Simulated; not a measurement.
Geometry relaxation of SiHCl2

The run: geometry relaxation of SiHCl2, multiplicity 2. Method and program: B3LYP/def2-SVP, UKS.

Figures and captions count atoms from 1; the log counts them from 0 in places.

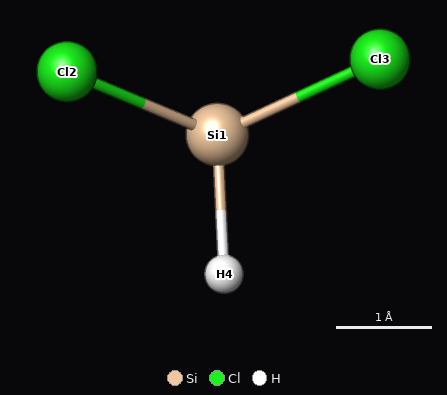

Fig. 1: The starting structure (ball-and-stick view, seen at a tilt; atoms are numbered from 1 in the order of the input). Bond lengths as drawn: Cl–Si 2.05 Å and H–Si 1.48 Å.

## Input file
```yaml
crystal:
  periodic: [false, false, false]
  atoms:
    - {symbol: Si, position_ang: [0.466300, -0.499500, -0.003900]}
    - {symbol: Cl, position_ang: [1.593800, -0.235400, -1.694300]}
    - {symbol: Cl, position_ang: [-0.574000, -2.252500, -0.209200]}
    - {symbol: H, position_ang: [1.384500, -0.641000, 1.142000]}
basis:
  gaussian:
    orbitals: def2-SVP
hamiltonian:
  xc: {name: B3LYP}
magnetization:
  spin_polarized: true
  initial_magnetization: 1
relax: {}
```

Command:
```bash
dft run input.yaml --threads 1 --pin off --max-ram 3480MiB --events-out events.jsonl --progress --plain --runs-dir runs
```

## Log
```
The last accepted step is kept in runs//last_step.txt (removed where the run ends without a failure and the disk answers)
Functional definition: B3LYP
  name "B3LYP"
  parameter a0 = 0.2
  parameter ax = 0.72
  parameter ac = 0.81
  exchange = (1 - a0 - ax)*slater_x + ax*b88_x + a0*exact_x
  correlation = (1 - ac)*vwn_rpa_c + ac*lyp_c
572 factors; integrals over basis functions are off by at most 1.1e-4 eV
mean field evaluation 1: about -32930.7672 eV, gradient 8.7e0 eV
mean field evaluation 2: about -32930.8476 eV, gradient 8.3e0 eV
mean field evaluation 4: about -32931.2170 eV, gradient 2.8e-1 eV
mean field evaluation 8: about -32931.2173 eV, gradient 1.9e-2 eV
mean field -32931.21731423 eV, -1210.1999147171 hartree, gradient 6.6e-5 eV, S^2 0.751530; 0 other end points of the search recorded, 0 dependent functions left out
the calculation of the forces begins
reference -32931.21751075 eV, -1210.1999219391 hartree; 25, 24 occupied and 34, 35 virtual orbitals, 572 factors
relax step   1: F+E_penalty+E_count = -32931.21731423 eV  Δ(F+E_penalty+E_count) = +0.000e0 eV  max|allowed force component| = 4.870e-1 eV/Å  Δτ_max = 0.0000 Å  (24 SCF iters, accepted)
these checks for a lower state are left out or cut short: starts, cluster_reference, orbital_swaps, neighbouring_geometries, increment
572 factors; integrals over basis functions are off by at most 1.2e-4 eV
mean field evaluation 16: about -32931.2393 eV, gradient 5.0e-2 eV
mean field -32931.24051157 eV, -1210.2007672037 hartree, gradient 1.3e-5 eV, S^2 0.751559; 0 other end points of the search recorded, 0 dependent functions left out
the calculation of the forces begins
reference -32931.24070990 eV, -1210.2007744920 hartree; 25, 24 occupied and 34, 35 virtual orbitals, 572 factors
relax step   2: F+E_penalty+E_count = -32931.24051157 eV  Δ(F+E_penalty+E_count) = -2.320e-2 eV  max|allowed force component| = 1.480e-1 eV/Å  Δτ_max = 0.0773 Å  (27 SCF iters, accepted)
these checks for a lower state are left out or cut short: starts, cluster_reference, orbital_swaps, neighbouring_geometries, increment
572 factors; integrals over basis functions are off by at most 1.2e-4 eV
mean field -32931.24529352 eV, -1210.2009429371 hartree, gradient 2.7e-5 eV, S^2 0.751606; 0 other end points of the search recorded, 0 dependent functions left out
the calculation of the forces begins
reference -32931.24549106 eV, -1210.2009501965 hartree; 25, 24 occupied and 34, 35 virtual orbitals, 572 factors
relax step   3: F+E_penalty+E_count = -32931.24529352 eV  Δ(F+E_penalty+E_count) = -4.782e-3 eV  max|allowed force component| = 2.325e-2 eV/Å  Δτ_max = 0.0216 Å  (23 SCF iters, accepted)
these checks for a lower state are left out or cut short: starts, cluster_reference, orbital_swaps, neighbouring_geometries, increment
572 factors; integrals over basis functions are off by at most 1.2e-4 eV
mean field evaluation 32: about -32931.2454 eV, gradient 1.3e-5 eV
mean field -32931.24538228 eV, -1210.2009461989 hartree, gradient 1.3e-5 eV, S^2 0.751611; 0 other end points of the search recorded, 0 dependent functions left out
the calculation of the forces begins
reference -32931.24557979 eV, -1210.2009534573 hartree; 25, 24 occupied and 34, 35 virtual orbitals, 572 factors
relax step   4: F+E_penalty+E_count = -32931.24538228 eV  Δ(F+E_penalty+E_count) = -8.876e-5 eV  max|allowed force component| = 1.887e-3 eV/Å  Δτ_max = 0.0041 Å  (22 SCF iters, accepted)
```

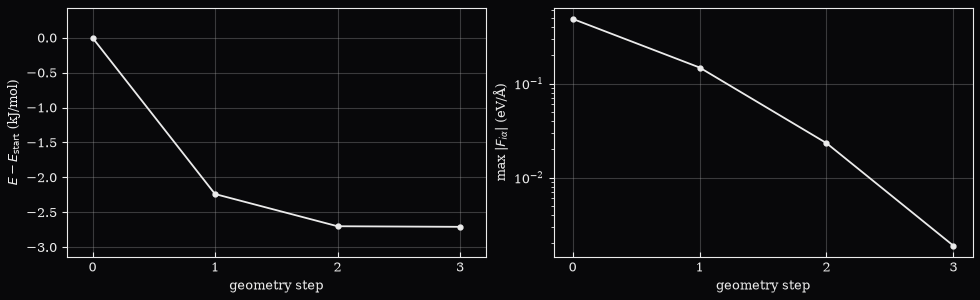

Fig. 2: Progress of the relaxation, step by step (the first geometry is step 0 here and step 1 in the log).

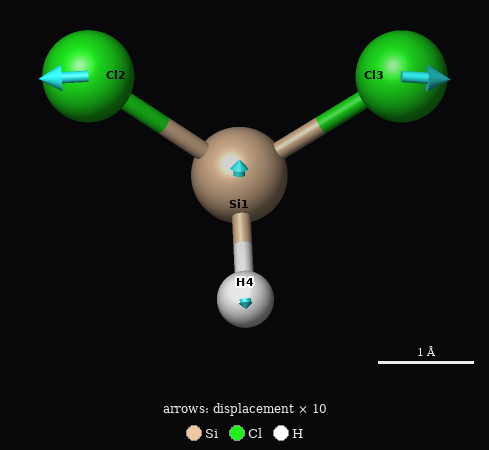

Fig. 3: The starting structure with the displacements as teal arrows, magnified 10 times (ball-and-stick view, seen on its broad side). The two geometries are laid on each other by the best rigid fit. The largest moves after the best rigid fit, 0.053 Å, are those of Cl2 and Cl3. By element the largest moves are Cl 0.053 Å, Si 0.018 Å, H 0.010 Å. Distances before and after: Si1–Cl2 2.049 → 2.079 Å, Si1–H4 1.475 → 1.497 Å. Among the angles that change: Cl2–Si1–Cl3 107.9° → 110.6°. Over 3 geometry steps the energy falls by 2.71 kJ/mol. The largest force component goes from 0.49 to 0.0019 eV/Å. (Atoms are counted from 1 in the order of the input.)

```
572 factors; integrals over basis functions are off by at most 1.2e-4 eV
mean field -32931.24538228 eV, -1210.2009461989 hartree, gradient 1.3e-5 eV, S^2 0.751611; 1 other end points of the search recorded, 0 dependent functions left out
the calculation of the forces begins
reference -32931.24557979 eV, -1210.2009534573 hartree; 25, 24 occupied and 34, 35 virtual orbitals, 572 factors
Total energy: -32931.24557979 eV, -1210.2009534573 hartree
Atom 0 at     0.464632    -0.508251    -0.018958 Å, force    -0.000388    -0.000548    -0.001365 eV/Å
Atom 1 at     1.626379    -0.199664    -1.715080 Å, force    -0.000176     0.000242    -0.000350 eV/Å
Atom 2 at    -0.609668    -2.280479    -0.182667 Å, force    -0.000423    -0.000001    -0.000172 eV/Å
Atom 3 at     1.389257    -0.640006     1.151304 Å, force     0.000987     0.000307     0.001887 eV/Å
Dipole moment:     0.004191     0.142669     0.199846 e Å
```

## Trajectory as extended XYZ (Å, eV, eV/Å), 4 frames, from step=1 to step=4
```
4
Properties=species:S:1:pos:R:3:forces:R:3 step=1 energy=-32931.21731
Si    0.4663   -0.4995   -0.0039   -0.2107   0.2970   0.0838
Cl    1.5938   -0.2354   -1.6943    0.3568   0.1989  -0.4579
Cl   -0.5740   -2.2525   -0.2092   -0.3772  -0.4870   0.0449
H     1.3845   -0.6410    1.1420    0.2311  -0.0088   0.3292
4
Properties=species:S:1:pos:R:3:forces:R:3 step=2 energy=-32931.24051
Si    0.4752   -0.5261   -0.0279   -0.1480   0.1076  -0.0684
Cl    1.6392   -0.1785   -1.7204   -0.0468  -0.0984   0.0671
Cl   -0.6277   -2.2881   -0.1667    0.1108   0.0486  -0.0415
H     1.3839   -0.6357    1.1496    0.0841  -0.0578   0.0428
4
Properties=species:S:1:pos:R:3:forces:R:3 step=3 energy=-32931.24529
Si    0.4647   -0.5092   -0.0203   -0.0153   0.0009  -0.0210
Cl    1.6291   -0.1967   -1.7147   -0.0122  -0.0105   0.0066
Cl   -0.6114   -2.2817   -0.1792    0.0105   0.0107  -0.0089
H     1.3882   -0.6408    1.1488    0.0169  -0.0011   0.0233
4
Properties=species:S:1:pos:R:3:forces:R:3 step=4 energy=-32931.24538
Si    0.4646   -0.5083   -0.0190   -0.0004  -0.0005  -0.0014
Cl    1.6264   -0.1997   -1.7151   -0.0002   0.0002  -0.0003
Cl   -0.6097   -2.2805   -0.1827   -0.0004   0.0000  -0.0002
H     1.3893   -0.6400    1.1513    0.0010   0.0003   0.0019
```

## Key numbers

| quantity | value |
| --- | --- |
| outcome | converged |
| total energy | −1210.200953 hartree |
| basis functions | 59 |
| largest force | 0.002 eV/Å |
| ⟨S²⟩ | 0.752 |
| SCF solution under orbital rotations | stable |
| dipole moment | 1.18 D |
| hardware | 1 thread of Intel Xeon @ 2.90GHz (Ice Lake), 32 GiB of memory available, shared host |
| wall time | 10 s |
| peak memory | 0.17 GiB |
